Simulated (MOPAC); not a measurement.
# MNDOD run of C2H4BrClSi (SMILES C=C[SiH](Cl)Br)

Aim: the vertical ionisation energy of C2H4BrClSi at MNDOD, from 2 runs. 

The calculation is run with MOPAC 23.2.5.

13 further runs of the same task are left out: 2 that didn't finish, 11 set aside as unsound or not needed.

### 1 The system as given

The species is C2H4BrClSi (9 atoms), meant as a singlet with charge 0. SMILES: `C=C[SiH](Cl)Br`. Geometry: optimised at MNDOD. This is one conformer, not always the lowest.

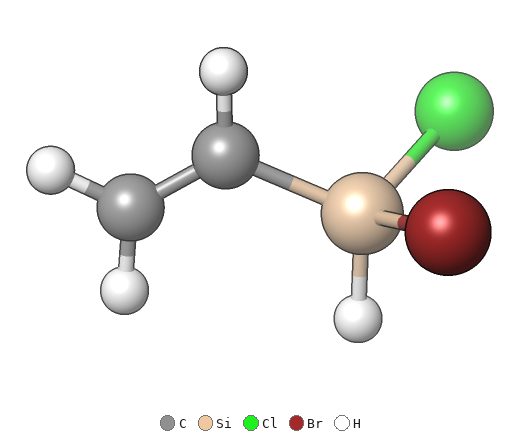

Viewed from a chosen angle; carbon grey, silicon light orange, chlorine green, bromine red, hydrogen white.

### 2 The harmonic vibrations at MNDOD

Input file calc.mop:

```
MNDOD SINGLET FORCE THERMO THREADS=1 AUX(PRECISION=6)
C2H4BrClSi, MNDOD

C     -1.421085 +1    -0.789738 +1    -0.160447 +1
C     -0.592259 +1     0.138323 +1     0.354996 +1
Si     1.151742 +1     0.385344 +1    -0.159223 +1
Cl     1.469525 +1     2.343083 +1    -0.712383 +1
Br     2.506378 +1    -0.092872 +1     1.562978 +1
H     -1.144980 +1    -1.497980 +1    -0.946205 +1
H     -2.454086 +1    -0.908514 +1     0.173263 +1
H     -0.960720 +1     0.809827 +1     1.149972 +1
H      1.524779 +1    -0.459340 +1    -1.234412 +1
```

On the command line:

```console
mopac calc.mop
```

calc.out:

```text
MOPAC v23.2.5
MNDOD CALCULATION RESULTS
[...]
           Empirical Formula: C2 H4 Si Cl Br  =     9 atoms
      MOLECULAR POINT GROUP   :   C1
[...]
 DIPOLE           X         Y         Z       TOTAL
 POINT-CHG.    -1.914    -0.696     0.843     2.204
 HYBRID        -0.448    -0.398     0.131     0.613
 SUM           -2.362    -1.094     0.973     2.779
          GRADIENT NORM =   0.00549
[...]
          ZERO POINT ENERGY      35.939 KCAL/MOL
[...]
 FREQUENCY            54.87         C 1 -- C 2         +46.9% (789.8%)      0.0%
[...]
 FREQUENCY           140.06         C 2 -- Si3         +18.4% (240.0%)     31.3%
[...]
 FREQUENCY          2370.73         Si3 -- H 9         +99.5% (100.0%)    100.0%
[...]
 FREQUENCY          3318.15         C 2 -- H 8         +94.3% ( 98.2%)    100.0%
[...]
 FREQUENCY          3370.77         C 1 -- H 6         +58.7% ( 78.4%)     98.6%
[...]
 FREQUENCY          3405.99         C 1 -- H 7         +61.8% ( 77.9%)     97.5%
[...]
   TEMP. (K)   PARTITION FUNCTION   H.O.F.    ENTHALPY  HEAT CAPACITY ENTROPY
                                   KCAL/MOL   CAL/MOLE    CAL/K/MOL  CAL/K/MOL
 298.00  VIB.     0.4244D+02                  2477.9489    15.7622    15.7635
         ROT.     0.5689D+06                   888.3052     2.9809    29.3151
         INT.     0.2414D+08                  3366.2541    18.7431    45.0786
         TRA.     0.2171D+28                  1480.5087     4.9681    41.3236
         TOT.                      -51.812    4846.7628    23.7112    86.4022
 200.00  VIB.     0.1047D+02                  1153.0855    11.2010    10.4329
         ROT.     0.3128D+06                   596.1780     2.9809    28.1264
[...]
           FORCE CONSTANT IN CARTESIAN COORDINATES (Millidynes/A)
    ATOM   CHEMICAL       X               Y               Z
   NUMBER   SYMBOL  FORCE CONSTANT  FORCE CONSTANT  FORCE CONSTANT
      1       C       14.758747        9.587611        2.347961
      2       C       13.419279        7.918365        2.020196
      3      Si        4.953873        5.447707        4.222552
      4      Cl        1.687455        0.226830        2.252736
      5      Br        0.878207        0.173230        2.127819
      6       H        2.662440        4.522999        0.384675
      7       H        2.498964        4.708966        0.387049
      8       H        2.140712        4.821136        0.384743
      9       H        1.230724        2.415158        0.405544
[...]
 * JOB ENDED NORMALLY *
[...]
```

Run time: 0.56 s. Hardware: 1 thread of Arm Neoverse N1, shared host.

### 3 The doublet cation: a single-point energy at MNDOD

Input file calc.mop:

```
MNDOD CHARGE=1 DISP 1SCF DOUBLET UHF AUX(PRECISION=9) THREADS=1
C2H4BrClSi energy

C -1.421085 1 -0.789738 1 -0.160447 1
C -0.592259 1 0.138323 1 0.354996 1
Si 1.151742 1 0.385344 1 -0.159223 1
Cl 1.469525 1 2.343083 1 -0.712383 1
Br 2.506378 1 -0.092872 1 1.562978 1
H -1.144980 1 -1.497980 1 -0.946205 1
H -2.454086 1 -0.908514 1 0.173263 1
H -0.960720 1 0.809827 1 1.149972 1
H 1.524779 1 -0.459340 1 -1.234412 1
```

On the command line:

```console
mopac calc.mop
```

calc.out:

```text
MOPAC v23.2.5
MNDOD CALCULATION RESULTS
[...]
           Empirical Formula: C2 H4 Si Cl Br  =     9 atoms
      MOLECULAR POINT GROUP   :   C1
[...]
     SCF FIELD WAS ACHIEVED
[...]
                              SUM =        190.06083 KCAL/MOL = FINAL HEAT OF FORMATION
          TOTAL ENERGY            =       -904.11042 EV
          ELECTRONIC ENERGY       =      -2714.84976 EV
          CORE-CORE REPULSION     =       1810.73934 EV
          COSMO AREA              =        149.88 SQUARE ANGSTROMS
          COSMO VOLUME            =        144.62 CUBIC ANGSTROMS
          IONIZATION POTENTIAL    =         15.026208 EV
          ALPHA SOMO LUMO (EV)    =        -15.140 -7.376
          BETA  SOMO LUMO (EV)    =        -15.026 -9.993
          NO. OF ALPHA ELECTRONS  =         15
          NO. OF BETA  ELECTRONS  =         14
          MOLECULAR WEIGHT        =        171.4961         POINT GROUP:  C1
[...]
                             CARTESIAN COORDINATES
   1    C       -1.421085000    -0.789738000    -0.160447000
   2    C       -0.592259000     0.138323000     0.354996000
   3   Si        1.151742000     0.385344000    -0.159223000
   4   Cl        1.469525000     2.343083000    -0.712383000
   5   Br        2.506378000    -0.092872000     1.562978000
   6    H       -1.144980000    -1.497980000    -0.946205000
   7    H       -2.454086000    -0.908514000     0.173263000
   8    H       -0.960720000     0.809827000     1.149972000
   9    H        1.524779000    -0.459340000    -1.234412000
           Empirical Formula: C2 H4 Si Cl Br  =     9 atoms
      MOLECULAR POINT GROUP   :   C1
[...]
              NET ATOMIC CHARGES AND DIPOLE CONTRIBUTIONS
  ATOM NO.   TYPE          CHARGE      No. of ELECS.   s-Pop       p-Pop       d-Pop
    1          C           0.314181        3.6858     1.26336     2.42246
    2          C          -0.098865        4.0989     1.30553     2.79333
    3         Si           0.575023        3.4250     1.04831     1.95973     0.41694
    4         Cl          -0.017129        7.0171     1.95196     5.04188     0.02330
    5         Br           0.002040        6.9980     1.94624     5.04023     0.01149
    6          H           0.117507        0.8825     0.88249
    7          H           0.113718        0.8863     0.88628
    8          H           0.148780        0.8512     0.85122
    9          H          -0.155256        1.1553     1.15526
 DIPOLE           X         Y         Z       TOTAL
 POINT-CHG.    -9.800    -2.952    -2.180    10.464
 HYBRID        -0.713    -0.108    -0.040     0.722
 SUM          -10.512    -3.060    -2.220    11.171
[...]
                    (S**2)  =    0.755194
[...]
 * JOB ENDED NORMALLY *
[...]
```

Run time: 0.06 s. Hardware: 1 thread of Arm Neoverse N1, shared host.

### 4 Outcome

Level: MNDOD.

| quantity | value |
| --- | --- |
| run 2, MNDOD: heat of formation | -51.8 kcal/mol |
| run 2, MNDOD: lowest harmonic wavenumber | 55 cm⁻¹ |
| run 2, MNDOD: highest harmonic wavenumber | 3406 cm⁻¹ |
| run 2, MNDOD: zero-point energy | 150.4 kJ/mol |
| doublet cation: total energy | -33.22545 Eh |
| doublet cation: HOMO energy (over α and β) | -15.03 eV |
| doublet cation: LUMO energy (over α and β) | -9.99 eV |
| doublet cation: heat of formation | 190.1 kcal/mol |
| doublet cation: ⟨S²⟩ | 0.755 |
| vertical ionisation energy (to the doublet cation) | 10.489 eV |

Removing an electron at fixed nuclei costs 10.49 eV (1012 kJ/mol). All 21 modes (run 2, MNDOD) are real, so the shape is a minimum at this level.
